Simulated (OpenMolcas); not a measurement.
Run report: BHS, energy and gradient calculation (part 1 of 2)

- system: BHS (hydrogen boron sulfide), SMILES B=S
- method: MC-PDFT (tPBE)/ANO-XS-VDZ, DKH2 (OpenMolcas 26.06)

The geometry comes from this level: PBE0-D4/def2-TZVP.

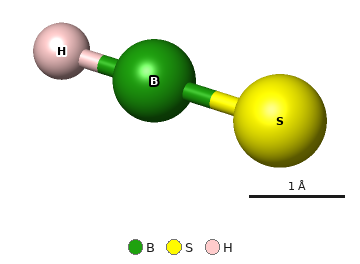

The structure (ball-and-stick view, seen at a tilt).

## The input
```
>>> EXPORT MOLCAS_PRINT=2

&GATEWAY
 Coord
 3
 bohr
 B     -0.07305681    -0.02751441     0.25464060
 S      0.75432198     0.27899917    -2.63293651
 H     -0.68126517    -0.25148475     2.37827702
 Basis=ANO-XS-VDZ
 Group=NoSym
 RICD

&SEWARD
 Relativistic=R02E00

&RASSCF
 FileOrb=$CurrDir/step2.RasOrb
 Spin=1
 Nactel=8 0 0
 Inactive=7
 Ras2=8
 OrbListing=Few
 OrbAppear=Compact

&MCPDFT
 KSDFT=T:PBE
 Grad

&ALASKA
```

Run on 1 thread of Arm Neoverse V1, 24 GiB of memory available, shared host.

Run as:
```bash
export MOLCAS_MEM=1860
pymolcas step8.inp > step8.log
```

## What the program printed
```
--- Start Module: gateway ---

                                              &GATEWAY

                       available to each process: 1.9 GB of memory, 1 thread

++    Symmetry information:
      ---------------------

                    Character Table for C1

                             E
                    a        1  x, y, xy, Rz, z, xz, Ry, yz, Rx, I
--

++    Basis set information:
      ----------------------

      Basis set label: B.ANO-XS...3S2P.

      Electronic valence basis set:
      ------------------
      Associated Effective Charge   5.000000 au
      Associated Actual Charge      5.000000 au
      Nuclear Model: Finite nucleus - Gaussian distribution
        Gaussian exponent, Xi/bohr**(-2):  7.11787E+08

      Shell  nPrim  nBasis  Cartesian Spherical Contaminant
         s       8       3        X
         p       4       2        X

      Basis set label: S.ANO-XS...4S3P.

      Electronic valence basis set:
      ------------------
      Associated Effective Charge  16.000000 au
      Associated Actual Charge     16.000000 au
      Nuclear Model: Finite nucleus - Gaussian distribution
        Gaussian exponent, Xi/bohr**(-2):  4.04080E+08

      Shell  nPrim  nBasis  Cartesian Spherical Contaminant
         s      11       4        X
         p       7       3        X

      Basis set label: H.ANO-XS...2S.

      Electronic valence basis set:
      ------------------
      Associated Effective Charge   1.000000 au
      Associated Actual Charge      1.000000 au
      Nuclear Model: Finite nucleus - Gaussian distribution
        Gaussian exponent, Xi/bohr**(-2):  2.12482E+09

      Shell  nPrim  nBasis  Cartesian Spherical Contaminant
         s       4       2        X
--

++    Molecular structure info:
      -------------------------

                    ************************************************
                    **** Cartesian Coordinates / bohr, angstrom ****
                    ************************************************

     Center  Label                x              y              z                     x              y              z
        1      B1              -0.073057      -0.027514       0.254641             -0.038660      -0.014560       0.134750
        2      S2               0.754322       0.278999      -2.632937              0.399170       0.147640      -1.393290
        3      H3              -0.681265      -0.251485       2.378277             -0.360510      -0.133080       1.258530

                    ***************************************
                    *    InterNuclear Distances / bohr    *
                    ***************************************

               1 B1            2 S2            3 H3
    1 B1       0.000000
    2 S2       3.019372        0.000000
    3 H3       2.220340        5.239712        0.000000

                    *******************************************
                    *    InterNuclear Distances / angstrom    *
                    *******************************************

               1 B1            2 S2            3 H3
    1 B1       0.000000
    2 S2       1.597783        0.000000
    3 H3       1.174954        2.772736        0.000000
--

            Nuclear Potential Energy             31.80108482 au

--- Stop Module: gateway /rc=_RC_ALL_IS_WELL_ ---

--- Start Module: seward ---

                                              &SEWARD

                       available to each process: 1.9 GB of memory, 1 thread

               SEWARD will generate:
                  Multipole Moment integrals up to order  2
                  Kinetic Energy integrals
                  Nuclear Attraction integrals (finite nuclei - Gaussian type)
                  One-Electron Hamiltonian integrals
                  Velocity integrals
                  Relativistic Douglas-Kroll-Hess integrals:
                    - Parametrization         : EXP
                    - DKH order of Hamiltonian: 2
                    - DKH order of Properties : 0
                         - multipole moment operators
                         - electric potential operators
                         - contact operators
                  Orbital angular momentum around (  0.5144   0.1901  -1.7954 )
                  Velocity quadrupole around (  0.5144   0.1901  -1.7954 )
                  RI decomposed two-electron repulsion integrals stored Cholesky style
                   - acCD auxiliary basis
                   - CD Threshold:   1.00E-04

                   Integrals are discarded if absolute value <: 1.00E-14
                   Integral cutoff threshold is set to       <: 1.00E-16

            Nuclear Potential Energy             31.80108482 au

      Basis set specifications :
      Symmetry species         a
      Basis functions           24

--- Stop Module: seward /rc=_RC_ALL_IS_WELL_ ---

--- Start Module: rasscf ---

                                              &RASSCF

                       available to each process: 1.9 GB of memory, 1 thread

      Header of the ONEINT file:
      --------------------------

      OrdInt status: non-squared

      Cartesian coordinates in angstrom:
      -----------------------------------------------------
      No.  Label        X            Y            Z
      -----------------------------------------------------
       1   B1        -0.03866000  -0.01456000   0.13475000
       2   S2         0.39917000   0.14764000  -1.39329000
       3   H3        -0.36051000  -0.13308000   1.25853000
      -----------------------------------------------------
      Nuclear repulsion energy =   31.80108482

++    Wave function specifications:
      -----------------------------

      Number of closed shell electrons          14
      Number of electrons in active shells       8
      Max number of holes in RAS1 space          0
      Max nr of electrons in RAS3 space          0
      Number of inactive orbitals                7
      Number of active orbitals                  8
      Number of secondary orbitals               9
      Spin quantum number                      0.0
      State symmetry                             1
--

++    Orbital specifications:
      -----------------------

      Symmetry species                           1
                                                 a
      Frozen orbitals                            0
      Inactive orbitals                          7
      Active orbitals                            8
      RAS1 orbitals                              0
      RAS2 orbitals                              8
      RAS3 orbitals                              0
      Secondary orbitals                         9
      Deleted orbitals                           0
      Number of basis functions                 24
--

++    CI expansion specifications:
      ----------------------------

      Number of CSFs                          1764
      Number of spin combinations             2485
      Number of determinants                  4900
      Number of root(s) required                 1
      Root chosen for geometry opt.              1
      CI root used                               1

      highest root included in the CI            1
      max. size of the explicit Hamiltonian    200
--

++    Optimization specifications:
      ----------------------------

      RASSCF algorithm: LK RI/DF
      Maximum number of macro iterations       200
      Maximum number of SX iterations          100
      Threshold for RASSCF energy            1.000E-08
      Threshold for max MO rotation          1.000E-01
      Threshold for max BLB element          1.000E-04
      Level shift parameter                  5.000E-01
      Make Quasi-Newton update
--

      The MO-coefficients are taken from the file:
      step2.RasOrb
      Title: RASSCF average (pseudo-natural) orbitals

      Total molecular charge    0.00

      ************************************************************************************************************************
      *                                            Wave function control section                                             *
      ************************************************************************************************************************

                                         RASSCF iterations: Energy and convergence statistics
                                         ----------------------------------------------------

          iter iter root      energy       change     param      element    value   shift minimum  type update hh:mm:ss
 Nr of preliminary CI iterations:   5
        1   1   10    1  -423.92293019    0.00E+00   1.07E-01*  12  22 1  1.21E-02*  0.00   0.00    SX    NO    0:00:00
        2   3    8    1  -423.92754580   -4.62E-03*  3.09E-02   11  22 1  4.29E-03*  0.00   0.00    SX    NO    0:00:00
        3   1    7    1  -423.92794439   -3.99E-04* -9.70E-03   11  22 1  1.17E-03*  0.00   0.00    SX    NO    0:00:00
        4   4    7    1  -423.92800843   -6.40E-05* -5.82E-03   12  22 1  5.84E-04*  0.00   0.00    SX    NO    0:00:00
        5   3    7    1  -423.92802350   -1.51E-05* -4.73E-03   11  22 1  2.80E-04*  0.00   1.83    LS   YES    0:00:00
        6   4    6    1  -423.92802748   -3.97E-06* -1.49E-03    7  14 1  1.65E-04*  0.00   1.04    QN   YES    0:00:00
        7   3    6    1  -423.92802832   -8.47E-07* -1.52E-03    7  14 1  9.84E-05   0.00   2.03    LS   YES    0:00:00
        8   4    6    1  -423.92802862   -2.99E-07* -3.45E-04   10  21 1 -1.18E-04*  0.00   1.02    QN   YES    0:00:00
        9   3    5    1  -423.92802869   -6.34E-08*  2.29E-04    7  23 1  1.91E-05   0.00   1.26    QN   YES    0:00:00
       10   1    4    1  -423.92802870   -8.98E-09  -4.89E-05   11  18 1  9.87E-06   0.00   1.14    QN   YES    0:00:00
      Convergence after 10 iterations
       11   2    4    1  -423.92802870   -1.46E-09  -4.89E-05   11  22 1  3.13E-06   0.00   1.14    QN   YES    0:00:00

      ************************************************************************************************************************
                                                      Wave function printout:
                       occupation of active orbitals, and spin coupling of open shells (u,d: Spin up or down)
      ************************************************************************************************************************

      Note: transformation to natural orbitals
      has been made, which may change the order of the CSFs.

      printout of CI-coefficients larger than  0.05 for root  1
      energy=    -423.928029
      conf/sym  11111111     Coeff  Weight
             1  22220000  -0.96255 0.92651
            18  22202000   0.10377 0.01077
            29  22udud00  -0.09324 0.00869
            51  u22du0d0  -0.06618 0.00438
            60  22020200   0.10377 0.01077
            82  u2d20ud0   0.06618 0.00438
           106  ud2200ud   0.05761 0.00332
           118  22uudd00  -0.08295 0.00688

      Natural orbitals and occupation numbers for root  1
      sym 1:   1.973461   1.976630   1.948495   1.948495   0.054110   0.054110   0.029818   0.014882

      ************************************************************************************************************************
      *                                                    Final results                                                     *
      ************************************************************************************************************************

++    Final optimization conditions:
      ------------------------------

      Average CI energy                            -423.92802870
      RASSCF energy for state  1                   -423.92802870
      Super-CI energy                                -0.00000000
      RASSCF energy change                            0.00000000
      Max change in MO coefficients               5.027E-05
      Max non-diagonal density matrix element    -4.894E-05
      Maximum BLB matrix element                  3.132E-06
      (orbital pair  11,  22 in symmetry   1)
      Norm of electronic gradient            8.420E-06
--

      Final state energy(ies):
      ------------------------

::    RASSCF root number  1 Total energy:   -423.92802870

++    Molecular orbitals:
      -------------------

      Pseudonatural active orbitals and approximate occupation numbers

      MOLECULAR ORBITALS FOR SYMMETRY SPECIES 1: a

      INDEX  ENERGY  OCCUPATION COEFFICIENTS ...
          1  -92.2557    2.0000
                10 S2     1s     ( 1.0000)
          2   -9.0249    2.0000
                11 S2     2s     ( 0.9968)
          3   -7.6460    2.0000
                 1 B1     1s     ( 1.0002)
          4   -6.6539    2.0000
                14 S2     2px    (-0.2739)  17 S2     2py    (-0.1016)  20 S2     2pz    ( 0.9557)
          5   -6.6517    2.0000
                14 S2     2px    ( 0.1483)  17 S2     2py    ( 0.9779)  20 S2     2pz    ( 0.1464)
          6   -6.6517    2.0000
                14 S2     2px    (-0.9501)  17 S2     2py    ( 0.1819)  20 S2     2pz    (-0.2529)
          7   -0.8840    2.0000
                12 S2     3s     ( 0.9465)  21 S2     3pz    (-0.2063)
          8   -0.6778    1.9735
                 2 B1     2s     ( 0.5781)  15 S2     3px    (-0.1358)  21 S2     3pz    ( 0.4742)  23 H3     1s     ( 0.2287)

          9   -0.5790    1.9766
                 2 B1     2s     ( 0.1230)   4 B1     2px    (-0.1478)   8 B1     2pz    ( 0.5159)   9 B1     3pz    (-0.1201)
                21 S2     3pz    (-0.3406)  23 H3     1s     ( 0.4273)
         10   -0.4001    1.9485
                 4 B1     2px    ( 0.3782)   8 B1     2pz    ( 0.1007)  15 S2     3px    ( 0.7575)  18 S2     3py    (-0.1451)
                21 S2     3pz    ( 0.2016)
         11   -0.4001    1.9485
                 6 B1     2py    ( 0.3893)  15 S2     3px    ( 0.1184)  18 S2     3py    ( 0.7797)  21 S2     3pz    ( 0.1165)

         12    0.1757    0.0541
                 4 B1     2px    (-0.1361)   6 B1     2py    (-0.8968)   7 B1     3py    ( 0.1490)   8 B1     2pz    (-0.1341)
                18 S2     3py    ( 0.6384)  19 S2     4py    (-0.1356)
         13    0.1757    0.0541
                 4 B1     2px    (-0.8713)   5 B1     3px    ( 0.1448)   6 B1     2py    ( 0.1670)   8 B1     2pz    (-0.2319)
                15 S2     3px    ( 0.6202)  16 S2     4px    (-0.1317)  18 S2     3py    (-0.1188)  21 S2     3pz    ( 0.1651)
```

Timing: the OpenMolcas run behind this (3 atoms in its input) needed 4.2 s (wall time) on one thread of Arm Neoverse V1. The machine was shared with other jobs, which can slow a run.
